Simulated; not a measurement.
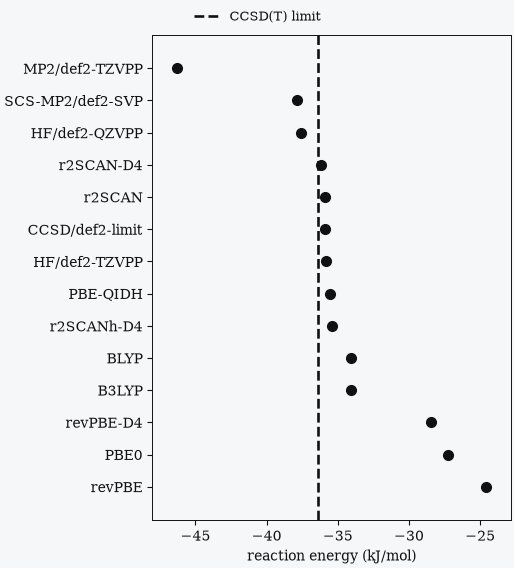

Electronic reaction energy of ZnBH₂Cl (Cl[BH][ZnH]) + CH₅N (CN) → CH₅NZn (C[NH][ZnH]) + BH₂Cl (BCl) (SMILES in brackets) at several levels (functionals in def2-TZVPP unless a basis is named), isolated molecules at PBE0-D4 triple-zeta geometries, minima by their frequencies, no zero-point or thermal terms. The line is frozen-core CCSD(T) at the basis limit (MP2 extrapolated from triple and quadruple zeta, plus CCSD(T) less MP2 in a smaller set). Choice of cores on heavy atoms: Zn/Cu 3s3p. PBE-QIDH holds a correlation term that converges slowly with the basis, so part of the distance to the limit is basis error. No dispersion term is added to r2SCAN, PBE-QIDH, BLYP, B3LYP, PBE0 and revPBE. The distance of MP2/def2-TZVPP and SCS-MP2/def2-SVP to the limit includes basis error.

What do zero-point energy and temperature add?

Zero-point change −7.7 kJ/mol; at 298.15 K and 1 bar the CCSD(T) limit plus thermal terms gives an enthalpy of reaction of −43.3 and a free energy of −43.3 kJ/mol (harmonic PBE0-D4 modes, ideal gas).

Give the values.

| level | kJ/mol | less CCSD(T) limit |
| --- | --- | --- |
| MP2/def2-TZVPP | −46.3 | −9.9 |
| SCS-MP2/def2-SVP | −37.9 | −1.5 |
| HF/def2-QZVPP | −37.6 | −1.2 |
| r2SCAN-D4 | −36.2 | 0.2 |
| r2SCAN | −35.9 | 0.5 |
| CCSD/def2-limit | −35.9 | 0.5 |
| HF/def2-TZVPP | −35.8 | 0.6 |
| PBE-QIDH | −35.6 | 0.8 |
| r2SCANh-D4 | −35.4 | 1.0 |
| BLYP | −34.1 | 2.3 |
| B3LYP | −34.1 | 2.3 |
| revPBE-D4 | −28.4 | 7.9 |
| PBE0 | −27.3 | 9.1 |
| revPBE | −24.6 | 11.8 |
| CCSD(T) limit | −36.4 | 0.0 |

Note: no scalar relativity up to krypton.
